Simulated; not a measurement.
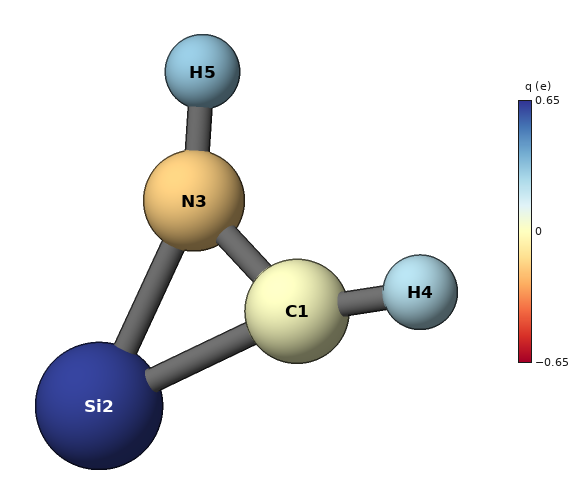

Atoms are coloured by their Mulliken charges. The species has charge +1 and is a spin singlet. The geometry was computed by an optimisation with PBE0-D4/def2-TZVP. No frequency run is at hand to confirm it as a minimum. Properties computed with RKS PBE0-D4/def2-TZVP.

Give the Mulliken charges atom by atom.

```tsv
atom	value (e)
C1	0.01
Si2	0.62
N3	−0.17
H4	0.24
H5	0.30
```

Mulliken values depend strongly on the basis set and can even reverse the polarity of a bond.

The PBE0-D4/def2-TZVP run behind this (5 atoms in its input) took 12 s of wall time on 2 threads of Intel Xeon Platinum 8488C. The host was shared, and the program was a development build.
